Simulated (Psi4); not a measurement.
## Geometry relaxation of WSClF3 (part 1 of 2)

- system: WSClF3
- method: PBE/def2-SVP, RKS, dispersion D4 (Psi4 1.11)

The geometry: force field, rattled.

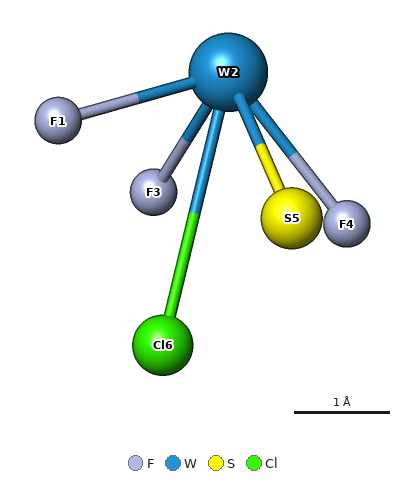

Figure 1. The structure as given in the input (ball-and-stick view, seen at a tilt; atoms are numbered from 1 in the order of the input). Sticks mark near contacts.

## Input file (clf3sw.in)
```
memory 3300 mb

molecule {
  0 1
  F     -1.123804     0.490433    -1.386822
  W     -0.309828    -1.169971    -0.575679
  F     -1.256116    -0.284717     0.966684
  F      1.083291    -0.731670     0.835800
  S      1.605413     0.217840    -0.761930
  Cl     0.062880     1.357685     0.907769
  units angstrom
  symmetry c1
}

set {
  basis                   def2-SVP
  scf_type                df
  geom_maxiter            40
  max_force_g_convergence 0.0005
  opt_coordinates         both
}

E, wfn = optimize("pbe-d4", return_wfn=True)
print_variables()
```

Hardware: 2 threads of Intel Xeon @ 2.50GHz (Skylake/Cascade Lake), 96 GiB of memory available, shared host.

Launch command:
```bash
psi4 -i clf3sw.in -o clf3sw.out -n 2
```

## Log
```
Psi4 1.11 release

gradient() will perform analytic gradient computation.

   => Loading Basis Set <=

    Name: DEF2-SVP
    Role: ORBITAL
    Keyword: BASIS

    !!!  WARNING: ECP capability is in beta. Please check occupations closely.  !!!

   => PBE-D4(BJ,EEQ)ATM: Empirical Dispersion <=

        a1 =       0.385750
        a2 =       4.806885
       alp =      16.000000
        s6 =       1.000000
        s8 =       0.959481
        s9 =       1.000000
        ga =       3.000000
        gc =       2.000000
        wf =       6.000000

         ---------------------------------------------------------
                                   SCF
                              RKS Reference
                        2 Threads,   3147 MiB Core
         ---------------------------------------------------------

  ==> Geometry <==

    Molecular point group: c1
    Full point group: C1

    Geometry (in Angstrom), charge = 0, multiplicity = 1:

       Center              X                  Y                   Z               Mass
    ------------   -----------------  -----------------  -----------------  -----------------
         F           -1.032537387582     1.045078120951    -1.092504297235    18.998403162730
         W           -0.218561387582    -0.615325879049    -0.281361297235   183.950930920000
         F           -1.164849387582     0.269928120951     1.261001702765    18.998403162730
         F            1.174557612418    -0.177024879049     1.130117702765    18.998403162730
         S            1.696679612418     0.772485120951    -0.467612297235    31.972071174400
         CL           0.154146612418     1.912330120951     1.202086702765    34.968852682000

  Running in c1 symmetry.

  Rotational constants: A =      0.06516  B =      0.04196  C =      0.03629 [cm^-1]
  Rotational constants: A =   1953.59633  B =   1257.89101  C =   1088.04186 [MHz]
  Nuclear repulsion =  488.169188907955345

  Charge       = 0
  Multiplicity = 1
  Electrons    = 74
  Nalpha       = 37
  Nbeta        = 37

  ==> Algorithm <==

  SCF Algorithm Type is DF.
  DIIS enabled.
  MOM disabled.
  Fractional occupation disabled.
  Guess Type is SAD.
  Energy threshold   = 1.00e-08
  Density threshold  = 1.00e-08
  Integral threshold = 1.00e-12

  ==> Primary Basis <==

  Basis Set: DEF2-SVP
    Blend: DEF2-SVP
    Number of shells: 46
    Number of basis functions: 110
    Number of Cartesian functions: 120
    Spherical Harmonics?: true
    Max angular momentum: 3

  Core potential: DEF2-SVP
    Number of shells: 4
    Number of ECP primitives: 10
    Number of ECP core electrons: 60
    Max angular momentum: 3

  ==> DFT Potential <==

   => LibXC <=

    Version 7.1.2

   => Composite Functional: PBE-D4BJEEQATM <=

    PBE GGA Exchange-Correlation Functional

    Deriv               =              1
    GGA                 =           TRUE
    Meta                =          FALSE

    Exchange Hybrid     =          FALSE
    MP2 Hybrid          =          FALSE

   => Exchange Functionals <=

    1.0000     XC_GGA_X_PBE

   => Correlation Functionals <=

    1.0000     XC_GGA_C_PBE

   => LibXC Density Thresholds  <==

    XC_GGA_C_PBE:  1.00E-12
    XC_GGA_X_PBE:  1.00E-15

   => Molecular Quadrature <=

    Radial Scheme          =       TREUTLER
    Pruning Scheme         =           NONE
    Nuclear Scheme         =       TREUTLER

    Blocking Scheme        =         OCTREE
    BS radius alpha        =              1
    Pruning alpha          =              1
    Radial Points          =             75
    Spherical Points       =            302
    Total Points           =         130263
    Total Blocks           =           1055
    Max Points             =            256
    Max Functions          =            105
    Weights Tolerance      =       1.00E-15

   => Loading Basis Set <=

    Name: (DEF2-SVP AUX)
    Role: JKFIT
    Keyword: DF_BASIS_SCF

  ==> Integral Setup <==

  DFHelper Memory: AOs need 0.070 GiB; user supplied 1.996 GiB.
  SCF_SUBTYPE=INCORE selected. In-core MEM_DF algorithm will be used.
  Using in-core AOs.

  ==> MemDFJK: Density-Fitted J/K Matrices <==

    J tasked:                   Yes
    K tasked:                    No
    wK tasked:                   No
    Memory [MiB]:              2043
    Algorithm:                 Core
    Schwarz Cutoff:           1E-12
    Mask sparsity (%):       2.4793
    Fitting Condition:        1E-10

   => Auxiliary Basis Set <=

  Basis Set: (DEF2-SVP AUX)
    Blend: DEF2-UNIVERSAL-JKFIT
    Number of shells: 196
    Number of basis functions: 714
    Number of Cartesian functions: 930
    Spherical Harmonics?: true
    Max angular momentum: 6

  Cached 100.0% of DFT collocation blocks in 0.309 [GiB].

  Minimum eigenvalue in the overlap matrix is 1.2627089227E-02.
  Reciprocal condition number of the overlap matrix is 3.0448422473E-03.
    Using symmetric orthogonalization.

  ==> Pre-Iterations <==

  SCF Guess: Superposition of Atomic Densities via on-the-fly atomic UHF (no occupation information).

   -------------------------
    Irrep   Nso     Nmo
   -------------------------
     A        110     110
   -------------------------
    Total     110     110
   -------------------------

  ==> Iterations <==

                           Total Energy        Delta E     RMS |[F,P]|

   @DF-RKS iter SAD: -1223.16452660428035   -1.22316e+03   0.00000e+00
   @DF-RKS iter   1: -1221.59023019785354    1.57430e+00   1.51084e-02 ADIIS/DIIS
   @DF-RKS iter   2: -1182.31138857572296    3.92788e+01   6.62558e-02 ADIIS/DIIS
   @DF-RKS iter   3: -1209.95296149962405   -2.76416e+01   3.62862e-02 ADIIS/DIIS
   @DF-RKS iter   4: -1217.40004451149139   -7.44708e+00   3.33935e-02 ADIIS/DIIS
   @DF-RKS iter   5: -1218.96991002612867   -1.56987e+00   2.48444e-02 ADIIS/DIIS
   @DF-RKS iter   6: -1222.18823669845983   -3.21833e+00   1.43684e-02 ADIIS/DIIS
   @DF-RKS iter   7: -1217.90733727567567    4.28090e+00   2.30558e-02 ADIIS/DIIS
   @DF-RKS iter   8: -1222.54907933648224   -4.64174e+00   1.25412e-02 ADIIS/DIIS
   @DF-RKS iter   9: -1222.75765352743383   -2.08574e-01   1.11179e-02 ADIIS/DIIS
[... 33 lines of further cycles ...]
   @DF-RKS iter  43: -1223.72816727294139   -1.73207e-04   4.29031e-05 DIIS
   @DF-RKS iter  44: -1223.72817443396457   -7.16102e-06   2.66411e-05 DIIS
   @DF-RKS iter  45: -1223.72817662227521   -2.18831e-06   1.94246e-05 DIIS
   @DF-RKS iter  46: -1223.72818013343908   -3.51116e-06   2.18404e-06 DIIS
   @DF-RKS iter  47: -1223.72818011913455    1.43045e-08   2.65074e-06 DIIS
   @DF-RKS iter  48: -1223.72818018688008   -6.77455e-08   8.14245e-07 DIIS
   @DF-RKS iter  49: -1223.72818019174065   -4.86057e-09   2.36030e-07 DIIS
   @DF-RKS iter  50: -1223.72818019213719   -3.96540e-10   4.63747e-08 DIIS
   @DF-RKS iter  51: -1223.72818019216879   -3.16049e-11   1.12295e-08 DIIS
   @DF-RKS iter  52: -1223.72818019216970   -9.09495e-13   6.26183e-09 DIIS
  Energy and wave function converged.

  ==> Post-Iterations <==

   Electrons on quadrature grid:
      Ntotal   =   73.9998518460 ; deviation = -1.482e-04

    Orbital Energies [Eh]
    ---------------------

    Doubly Occupied:

       1A   -100.601831     2A    -88.119089     3A    -24.293946
       4A    -24.270559     5A    -24.254102     6A     -9.136684
       7A     -7.755418     8A     -6.965282     9A     -6.960619
      10A     -6.955172    11A     -5.786174    12A     -5.778330
      13A     -5.773617    14A     -2.932653    15A     -1.632222
      16A     -1.621264    17A     -1.605207    18A     -1.085838
      19A     -1.037376    20A     -1.012169    21A     -0.706771
      22A     -0.657730    23A     -0.453061    24A     -0.443337
      25A     -0.434877    26A     -0.414648    27A     -0.405574
      28A     -0.390378    29A     -0.364845    30A     -0.360268
      31A     -0.329848    32A     -0.320383    33A     -0.290338
      34A     -0.231349    35A     -0.207203    36A     -0.195970
      37A     -0.191705

    Virtual:

      38A     -0.186094    39A     -0.182630    40A     -0.152849
      41A     -0.143331    42A     -0.131988    43A     -0.117743
      44A      0.015838    45A      0.019750    46A      0.057661
      47A      0.088718    48A      0.216262    49A      0.223530
      50A      0.225369    51A      0.245045    52A      0.262226
      53A      0.412326    54A      0.448491    55A      0.458512
      56A      0.495955    57A      0.527924    58A      0.543344
      59A      0.585236    60A      0.610928    61A      0.615647
      62A      0.656197    63A      0.660597    64A      0.694263
      65A      0.708979    66A      0.719304    67A      0.759032
      68A      0.784252    69A      0.809673    70A      0.824364
      71A      0.872310    72A      0.882103    73A      0.908384
      74A      0.949301    75A      0.987575    76A      1.002583
      77A      1.034200    78A      1.085149    79A      1.128854
      80A      1.193970    81A      1.210445    82A      1.255224
      83A      1.289207    84A      1.316425    85A      1.336752
      86A      1.357933    87A      1.380320    88A      1.419095
      89A      1.435545    90A      1.529616    91A      1.713346
      92A      1.801974    93A      1.906199    94A      2.938187
      95A      2.946000    96A      2.952097    97A      2.970332
      98A      2.986153    99A      2.987101   100A      2.994495
     101A      3.021183   102A      3.031385   103A      3.039730
     104A      3.064000   105A      3.079937   106A      3.158766
     107A      3.196985   108A      3.306849   109A     67.769803
     110A    575.774474

    Final Occupation by Irrep:
              A
    DOCC [    37 ]
    NA   [    37 ]
    NB   [    37 ]

  @DF-RKS Final Energy: -1223.72818019216970

   => Energetics <=

    Nuclear Repulsion Energy =            488.1691889079553448
    One-Electron Energy =               -2690.5084180785293029
    Two-Electron Energy =                1070.7987061982435080
    DFT Exchange-Correlation Energy =     -92.1788417643500395
    Empirical Dispersion Energy =          -0.0088154554891652
    VV10 Nonlocal Energy =                  0.0000000000000000
    Total Energy =                      -1223.7281801921697024

Computation Completed

Properties will be evaluated at   0.000000,   0.000000,   0.000000 [a0]

Properties computed using the SCF density matrix

 Multipole Moments:

 ------------------------------------------------------------------------------------
     Multipole            Electronic (a.u.)      Nuclear  (a.u.)        Total (a.u.)
 ------------------------------------------------------------------------------------

 L = 1.  Multiply by 2.5417464519 to convert [e a0] to [Debye]
 Dipole X            :        -32.7671700           33.0740704            0.3069004
 Dipole Y            :        -89.4876143           87.8659228           -1.6216915
 Dipole Z            :        -40.1977182           39.1214032           -1.0763150
 Magnitude           :                                                    1.9704124

 ------------------------------------------------------------------------------------

	total time  =         17 seconds =       0.28 minutes

         ------------------------------------------------------------
                                   SCF GRAD
         ------------------------------------------------------------

  ==> Geometry <==

    Molecular point group: c1
    Full point group: C1

    Geometry (in Angstrom), charge = 0, multiplicity = 1:

       Center              X                  Y                   Z               Mass
    ------------   -----------------  -----------------  -----------------  -----------------
         F           -1.032537387582     1.045078120951    -1.092504297235    18.998403162730
         W           -0.218561387582    -0.615325879049    -0.281361297235   183.950930920000
         F           -1.164849387582     0.269928120951     1.261001702765    18.998403162730
         F            1.174557612418    -0.177024879049     1.130117702765    18.998403162730
         S            1.696679612418     0.772485120951    -0.467612297235    31.972071174400
         CL           0.154146612418     1.912330120951     1.202086702765    34.968852682000

  Nuclear repulsion =  488.169188907955345

  ==> Basis Set <==

  Basis Set: DEF2-SVP
    Blend: DEF2-SVP
    Number of shells: 46
    Number of basis functions: 110
    Number of Cartesian functions: 120
    Spherical Harmonics?: true
    Max angular momentum: 3

  Core potential: DEF2-SVP
    Number of shells: 4
    Number of ECP primitives: 10
    Number of ECP core electrons: 60
    Max angular momentum: 3

  ==> DFJKGrad: Density-Fitted SCF Gradients <==

    Gradient:                    1
    J tasked:                  Yes
    K tasked:                   No
    wK tasked:                  No
    Integrals threads:           2
    Memory [MiB]:             2360
    Schwarz Cutoff:          1E-12
    Fitting Condition:       1E-10

   => Auxiliary Basis Set <=

  Basis Set: (DEF2-SVP AUX)
    Blend: DEF2-UNIVERSAL-JKFIT
    Number of shells: 196
    Number of basis functions: 714
    Number of Cartesian functions: 930
    Spherical Harmonics?: true
    Max angular momentum: 6

   => Molecular Quadrature <=

    Radial Scheme          =       TREUTLER
    Pruning Scheme         =           NONE
    Nuclear Scheme         =       TREUTLER

    Blocking Scheme        =         OCTREE
    BS radius alpha        =              1
    Pruning alpha          =              1
    Radial Points          =             75
    Spherical Points       =            302
    Total Points           =         130263
    Total Blocks           =           1055
    Max Points             =            256
    Max Functions          =            105
    Weights Tolerance      =       1.00E-15

  -Total Gradient:
     Atom            X                  Y                   Z
    ------   -----------------  -----------------  -----------------
       1        0.000958999074     0.063888084805     0.003191012791
       2        0.009409979954    -0.129940208127     0.004806158491
       3        0.017193399377     0.095071218325     0.023274974862
       4       -0.009753076285     0.074207981391    -0.050803876110
       5        0.015072954195     0.017607384156     0.031175436009
       6       -0.032958345467    -0.120767194450    -0.011831931382

	total time  =          3 seconds =       0.05 minutes

    			-----------------------------------------

    			 OPTKING 3.0: for geometry optimizations

    			        with contributions from

    			-----------------------------------------

	                            ===> Fragment 1 <==

	 Z (Atomic Numbers)          Masses                          Geom
	       9.000000            18.998403         -1.95121288  1.97491143 -2.06453391
	      74.000000            183.950931        -0.41302116 -1.16279739 -0.53169579
	       9.000000            18.998403         -2.20124632  0.51009022  2.38294786
	       9.000000            18.998403          2.21959221 -0.33452854  2.13561295
	      16.000000            31.972071          3.20625979  1.45978531 -0.88365917
	      17.000000            34.968853          0.29129488  3.61378019  2.27161465

	 - Coordinate -           - BOHR/RAD -       - ANG/DEG -
	 R(1,2)           =         3.815867           2.019270
	 R(2,3)           =         3.806764           2.014453
	 R(2,4)           =         3.838127           2.031049
	 R(2,5)           =         4.483415           2.372521
	 R(2,6)           =         5.583037           2.954416
	 R(4,5)           =         3.648161           1.930524
	 R(5,6)           =         4.805462           2.542941
	 B(1,2,3)         =         1.325187          75.927599
	 B(1,2,4)         =         1.958656         112.222717
	 B(1,2,5)         =         1.382568          79.215294
	 B(1,2,6)         =         1.102966          63.195293
[... cut ...]
    DOCC [    37 ]
    NA   [    37 ]
    NB   [    37 ]

  @DF-RKS Final Energy: -1224.03065616513595

   => Energetics <=

    Nuclear Repulsion Energy =            444.9139324598796179
    One-Electron Energy =               -2602.8219270949921338
    Two-Electron Energy =                1026.0908146304077491
    DFT Exchange-Correlation Energy =     -92.2056321574959554
    Empirical Dispersion Energy =          -0.0078440029352125
    VV10 Nonlocal Energy =                  0.0000000000000000
    Total Energy =                      -1224.0306561651359516

Computation Completed

Properties will be evaluated at   0.000000,   0.000000,   0.000000 [a0]

Properties computed using the SCF density matrix

 Multipole Moments:

 ------------------------------------------------------------------------------------
     Multipole            Electronic (a.u.)      Nuclear  (a.u.)        Total (a.u.)
```
